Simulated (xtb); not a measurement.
# C3ClGeN3O3 (SMILES O=C=[N][Ge]([Cl])([N]=C=O)[N]=C=O): GFN2-xTB

We compute a structure relaxation of C3ClGeN3O3. 

The results are computed with xtb 6.7.1.

3 further runs of the same task are left out: 3 set aside as unsound or not needed.

### Step 1. The molecule

The species is C3ClGeN3O3 (11 atoms), meant as a singlet with charge 0. As SMILES, `O=C=[N][Ge]([Cl])([N]=C=O)[N]=C=O`. All atoms were displaced at random from a relaxed shape. The run starts from this shape.

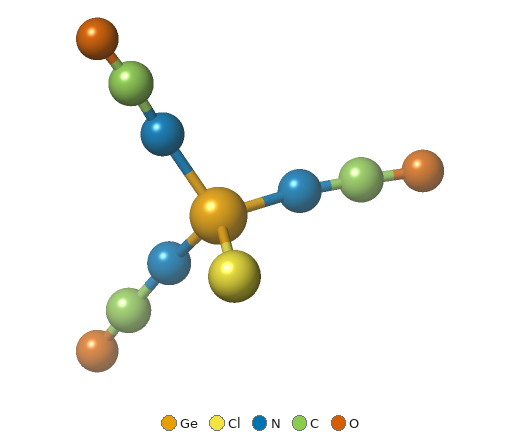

The structure, seen from a chosen angle (germanium amber, chlorine yellow, nitrogen blue, carbon green, oxygen orange).

### Step 2. A geometry optimisation at GFN2-xTB

xcontrol

```
$chrg 0
$spin 0
$end
```

mol.xyz

```xyz
11

Ge    -0.04382000     0.04327000     0.49865000
Cl    -0.03447000     0.04716000     2.65308000
N      1.57795000     0.02436000    -0.25428000
C      2.83764000    -0.11266000    -0.38316000
O      3.93183000    -0.13588000    -0.57376000
N     -0.82568000     1.43959000    -0.17138000
C     -1.40567000     2.45468000    -0.39848000
O     -1.97617000     3.47548000    -0.55692000
N     -0.81311000    -1.47055000    -0.19691000
C     -1.44988000    -2.47477000    -0.34788000
O     -1.92008000    -3.42125000    -0.57356000
```

Command:

```bash
$ xtb mol.xyz -I xcontrol --gfn 2 -o tight | tee xtb.out
```

Log:

```text
* xtb version 6.7.1
[...]
          :  # basis functions                  56          :
[...]
          :  # electrons                        56          :
[...]
          :  Hamiltonian                  GFN2-xTB          :
[...]
          :  net charge                          0          :
          :  unpaired electrons                  0          :
[...]
   *** convergence criteria satisfied after 16 iterations ***
[...]
   *** GEOMETRY OPTIMIZATION CONVERGED AFTER 32 ITERATIONS ***
[...]
   *** convergence criteria satisfied after 3 iterations ***
[...]
         ::                     SUMMARY                     ::
         :::::::::::::::::::::::::::::::::::::::::::::::::::::
         :: total energy             -34.017619238727 Eh    ::
         :: gradient norm              0.000171129272 Eh/a0 ::
         :: HOMO-LUMO gap              5.829723825025 eV    ::
         ::.................................................::
         :: SCC energy               -34.444043877980 Eh    ::
         :: -> isotropic ES            0.056574600299 Eh    ::
         :: -> anisotropic ES          0.009984699897 Eh    ::
         :: -> anisotropic XC          0.010358033760 Eh    ::
         :: -> dispersion             -0.011009074234 Eh    ::
         :: repulsion energy           0.426424639253 Eh    ::
         :: add. restraining           0.000000000000 Eh    ::
         :: total charge              -0.000000000000 e     ::
         :::::::::::::::::::::::::::::::::::::::::::::::::::::
[...]
        28        2.0000           -0.4688361             -12.7577 (HOMO)
        29                         -0.2545977              -6.9280 (LUMO)
[...]
     #   Z          covCN         q      C6AA      α(0)
     1  32 Ge       3.365     0.360   173.881    24.158
     2  17 Cl       0.818    -0.048   100.564    15.341
     3   7 N        1.745    -0.208    26.287     7.588
     4   6 C        1.781     0.337    23.730     7.874
     5   8 O        0.856    -0.233    18.613     5.784
     6   7 N        1.745    -0.208    26.289     7.589
     7   6 C        1.780     0.337    23.729     7.874
     8   8 O        0.856    -0.233    18.615     5.785
     9   7 N        1.745    -0.209    26.314     7.592
    10   6 C        1.781     0.337    23.729     7.874
    11   8 O        0.856    -0.233    18.615     5.785
[...]
molecular dipole:
                 x           y           z       tot (Debye)
 q only:        0.007       0.008       0.403
   full:        0.002      -0.001       0.635       1.613
molecular quadrupole (traceless):
[...]
          | TOTAL ENERGY              -34.017619238727 Eh   |
          | GRADIENT NORM               0.000171129272 Eh/α |
          | HOMO-LUMO GAP               5.829723825025 eV   |
           -------------------------------------------------
[...]
```

Standard error:

```text
normal termination of xtb
```

It also wrote xtbopt.xyz:

```text
11
 energy: -34.017619238727 gnorm: 0.000171129272 xtb: 6.7.1
Ge          -0.00242903704868       -0.00354555372180        0.49968174790816
Cl           0.00198231523856       -0.00424225859430        2.56910041608511
N            1.63558447447104       -0.01251870786352       -0.19313440004714
C            2.81629647717356       -0.04430109993224       -0.35920235015272
O            3.94603737466266       -0.07067214503296       -0.57230893845570
N           -0.80929470040861        1.42592727930643       -0.18354564047499
C           -1.41937263340206        2.43334655594106       -0.37099285646518
O           -1.99787207823141        3.40071197765035       -0.59896628004434
N           -0.83450216865914       -1.41771032565003       -0.18850916978531
C           -1.43990829941770       -2.43277378277785       -0.34916392232907
O           -2.01798172437837       -3.40479193932525       -0.55755860623913
```

Wall time 0.39 s (1 thread of Intel Xeon Platinum 8488C (Sapphire Rapids), shared host).

Steps, from the record of the run:

```
step  energy from the first frame kept (eV)
   0                                 0.0000
   2                                -0.6708
   4                                -0.7627
   6                                -0.7894
   8                                -0.7801
  10                                -0.8379
  12                                -0.8408
  14                                -0.8413
  16                                -0.8418
  18                                -0.8420
  20                                -0.8422
  22                                -0.8421
  24                                -0.8402
  26                                -0.8422
  28                                -0.8421
  30                                -0.8423
  31                                -0.8423
```

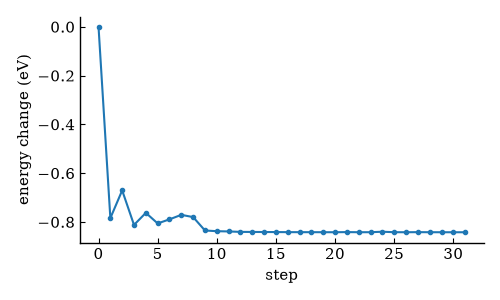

Energy along the run.

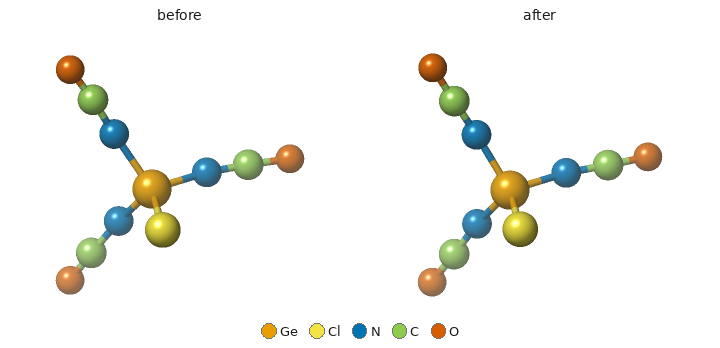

Before and after, at one scale.

After the run. Bond lengths: Ge1–Cl2 2.069 Å, Ge1–N3 1.779 Å, N3–C4 1.193 Å, C4–O5 1.150 Å, Ge1–N6 1.778 Å, N6–C7 1.193 Å, C7–O8 1.150 Å, Ge1–N9 1.779 Å, N9–C10 1.193 Å, C10–O11 1.150 Å. Some angles: Cl2–Ge1–N3 112.8°, Cl2–Ge1–N6 112.7°, Cl2–Ge1–N9 112.8°, N3–Ge1–N6 105.8°, N3–Ge1–N9 106.0°, N6–Ge1–N9 106.2°, Ge1–N3–C4 165.0°, N3–C4–O5 177.3°, Ge1–N6–C7 166.3°, N6–C7–O8 177.6°.

### Step 3. What came out

Level: GFN2-xTB.

```
                      quantity          value
       total energy at the end   -34.01762 Eh
                 dipole moment         1.61 D
                   HOMO energy      -12.76 eV
                   LUMO energy       -6.93 eV
                 HOMO–LUMO gap        5.83 eV
             dispersion energy  -28.90 kJ/mol
mean polarisability (D4 model)    103.2 bohr³
```

At the final geometry: Bond lengths: Ge1–Cl2 2.069 Å, Ge1–N3 1.779 Å, N3–C4 1.193 Å, C4–O5 1.150 Å, Ge1–N6 1.778 Å, N6–C7 1.193 Å, C7–O8 1.150 Å, Ge1–N9 1.779 Å, N9–C10 1.193 Å, C10–O11 1.150 Å. Some angles: Cl2–Ge1–N3 112.8°, Cl2–Ge1–N6 112.7°, Cl2–Ge1–N9 112.8°, N3–Ge1–N6 105.8°, N3–Ge1–N9 106.0°, N6–Ge1–N9 106.2°, Ge1–N3–C4 165.0°, N3–C4–O5 177.3°, Ge1–N6–C7 166.3°, N6–C7–O8 177.6°. The optimisation took 32 steps and changed the energy by -0.842 eV. Mulliken charges run from -0.23 on O8 to +0.36 on Ge1.
